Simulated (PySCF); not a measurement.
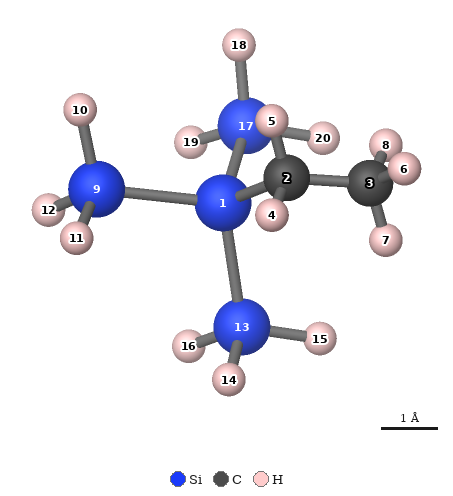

The structure as given in the input (ball-and-stick view, seen at a tilt; atoms are numbered from 1 in the order of the input). Bond lengths as drawn: C–C 1.52 Å, C–H 1.10 Å, C–Si 1.90 Å, H–Si 1.50 Å and Si–Si 2.34 to 2.35 Å.

**NMR shielding calculation of C$_{2}$H$_{14}$Si$_{4}$**

C$_{2}$H$_{14}$Si$_{4}$ (SiEt(SiH3)3), SMILES CC[Si]([SiH3])([SiH3])[SiH3], computed with GIAO PBE0/pcSseg-1 NMR shielding, non-relativistic, gas phase (PySCF 2.14.0).

The geometry comes from this level: PBE0-D3(BJ)/def2-SVP. It belongs to a series of runs on one base structure; here: ligand (all three): Cl to SiH3. Figures and captions count atoms from 1; the log counts them from 0 in places.

Input:
```
{"job": {"kind": "nmr", "xc": "PBE0", "basis": "pcSseg-1"}, "charge": 0, "multiplicity": 1}
Si     0.285339     0.004600    -0.233908
C      0.195235     0.010237     1.668681
C     -1.224312     0.001329     2.225574
H      0.747626     0.898380     2.021254
H      0.762635    -0.864822     2.029457
H     -1.225765     0.012574     3.327023
H     -1.800285     0.877067     1.886709
H     -1.781322    -0.893593     1.905529
Si     2.504367    -0.050292    -0.986443
H      3.191485    -1.290597    -0.505242
H      3.269258     1.135136    -0.485747
H      2.532981    -0.040155    -2.482024
Si    -0.738271     1.914174    -1.132711
H     -0.096817     3.154806    -0.591742
H     -2.196564     1.957514    -0.797552
H     -0.598298     1.917329    -2.622042
Si    -0.809970    -1.868160    -1.128631
H     -0.255124    -3.130371    -0.544226
H     -0.620853    -1.906910    -2.612068
H     -2.278945    -1.824075    -0.842564
```

The first line tells a small driver script what to run in PySCF; the rest is the geometry in Å.

Hardware: 1 CPU thread, shared host.

Launch command:
```bash
OMP_NUM_THREADS=1 python <driver script> task.json out
```

What the program printed:
```
coarse grid: 17352 points
cycle   1  E = -1241.8969868442  dE = -2.371e-01  |g| = 3.228e-01  |ddm| = 3.811e+00
cycle   2  E = -1241.8853947281  dE =  1.159e-02  |g| = 3.804e-01  |ddm| = 6.218e-01
cycle   3  E = -1241.9241474702  dE = -3.875e-02  |g| = 3.956e-02  |ddm| = 4.039e-01
cycle   4  E = -1241.9245394280  dE = -3.920e-04  |g| = 1.370e-02  |ddm| = 6.831e-02
cycle   5  E = -1241.9245896856  dE = -5.026e-05  |g| = 4.456e-03  |ddm| = 2.160e-02
cycle   6  E = -1241.9245943877  dE = -4.702e-06  |g| = 5.417e-04  |ddm| = 4.334e-03
final grid: 145328 points
cycle   7  E = -1241.9563980337  dE = -2.000e-05  |g| = 6.031e-03  |ddm| = 2.011e-02
cycle   8  E = -1241.9563917995  dE =  6.234e-06  |g| = 7.552e-03  |ddm| = 1.269e-02
cycle   9  E = -1241.9564070727  dE = -1.527e-05  |g| = 5.359e-04  |ddm| = 7.691e-03
cycle  10  E = -1241.9564071328  dE = -6.011e-08  |g| = 1.713e-04  |ddm| = 7.592e-04
cycle  11  E = -1241.9564071404  dE = -7.617e-09  |g| = 2.623e-05  |ddm| = 1.650e-04
cycle  12  E = -1241.9564071405  dE = -1.387e-10  |g| = 7.987e-06  |ddm| = 4.473e-05
```

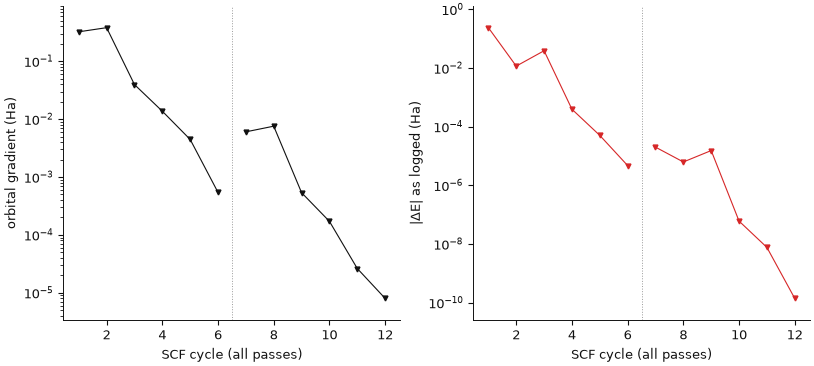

Convergence of the self-consistent field: orbital gradient and size of the energy change against the SCF cycle. The dotted line marks the change from a coarse to the final integration grid. The first 6 cycles use a coarse grid, the final grid takes over at cycle 7, and the field converges after 12 cycles in all.

```
converged SCF energy = -1241.9564071405

GIAO shielding tensors (ppm)
atom      isotropic    diamagn.    paramagn.     s11        s22        s33       span
  0 Si     440.216     883.863    -443.647    403.567    405.346    511.735    108.169
  1 C      179.381     253.565     -74.184    173.011    178.040    187.091     14.081
  2 C      170.785     246.975     -76.190    163.358    163.967    185.029     21.671
  3 H       30.409      32.549      -2.140     25.084     29.290     36.853     11.769
  4 H       30.409      32.544      -2.135     25.005     29.359     36.863     11.858
  5 H       29.789      27.838       1.951     24.334     26.741     38.291     13.958
  6 H       30.268      30.724      -0.456     25.075     30.045     35.685     10.610
  7 H       30.302      30.684      -0.382     25.113     30.071     35.723     10.609
  8 Si     453.536     880.851    -427.315    443.198    445.659    471.750     28.552
  9 H       27.595      29.360      -1.765     24.029     25.597     33.159      9.129
 10 H       27.597      29.342      -1.745     24.043     25.547     33.202      9.159
 11 H       27.754      29.453      -1.699     24.364     25.708     33.191      8.827
 12 Si     456.768     881.206    -424.438    443.230    454.472    472.601     29.371
 13 H       27.620      29.689      -2.069     24.271     25.292     33.296      9.026
 14 H       27.460      29.730      -2.270     23.884     25.862     32.634      8.750
 15 H       27.822      29.744      -1.923     24.453     25.748     33.264      8.812
 16 Si     456.537     881.247    -424.709    443.098    454.249    472.266     29.168
 17 H       27.613      29.735      -2.122     24.312     25.261     33.267      8.955
 18 H       27.823      29.786      -1.963     24.465     25.754     33.251      8.785
 19 H       27.463      29.767      -2.304     23.925     25.828     32.636      8.711
```

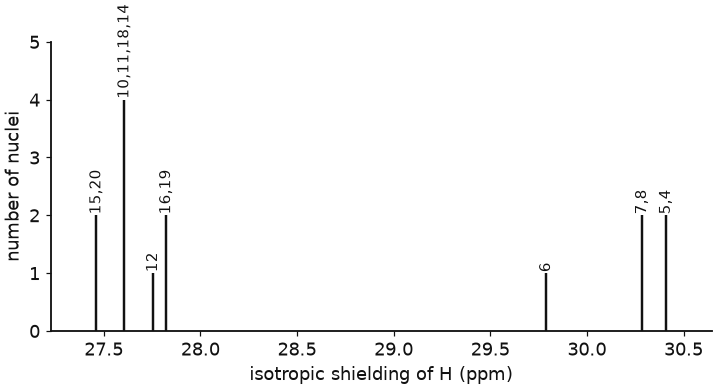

Isotropic shieldings of the hydrogen nuclei in this fixed geometry, labelled by atom number; shielding grows to the right, so chemical shift grows to the left. The least shielded is H15 (27.5 ppm), the most shielded H4 (30.4 ppm).

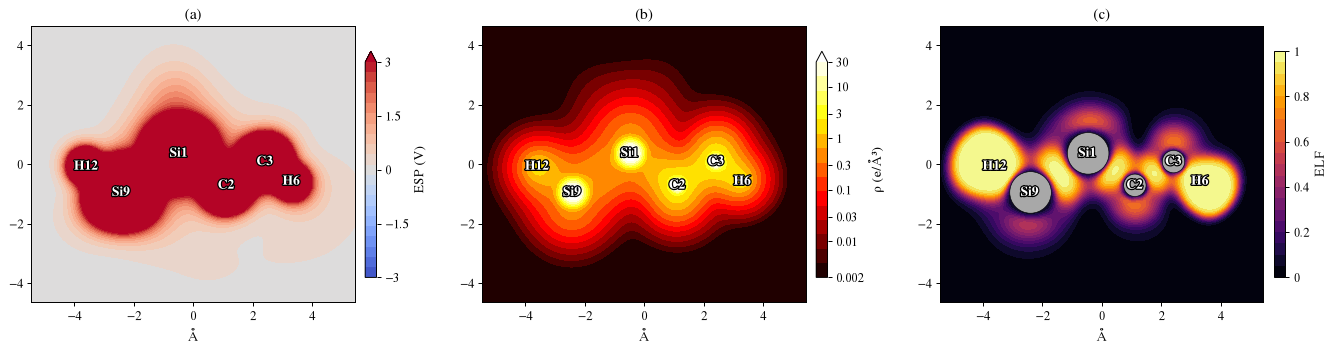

(a) molecular electrostatic potential; (b) total electron density; (c) ELF on the plane of atoms C2, C3 and H6. Grey discs, where drawn, cover atomic cores. Si–H (1.50 Å): ρ is about 0.76 e/Å³ halfway; the ELF climbs to about 1 towards the hydrogen. The potential has no marked negative region in this plane.

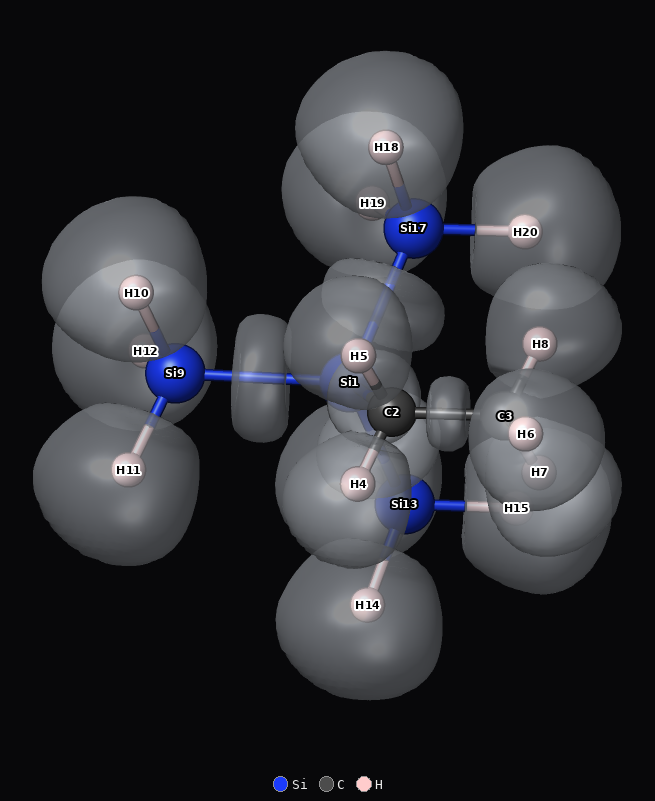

Isosurface of the ELF at 0.75 (grey), seen at a tilt. Only the valence region is drawn (cores and ρ < 0.01 e/Å³ removed). Values along some short contacts: C–C (1.52 Å): the ELF peaks at about 0.95 between the atoms, as expected for localised, shared-pair bonding.

Summary:

| quantity | value |
| --- | --- |
| outcome | converged |
| total energy | −1241.956407 hartree |
| HOMO | −7.81 eV |
| LUMO | −0.34 eV |
| dipole moment | 1.15 D |
| isotropic shielding, Si | 440.2 to 456.8 ppm |
| isotropic shielding, C | 170.8 to 179.4 ppm |
| isotropic shielding, H | 27.5 to 30.4 ppm |
| wall time | 54 s |
| peak memory | 1.1 GiB |

Hardware used: one thread of Arm Neoverse V1. The machine was shared with other jobs.
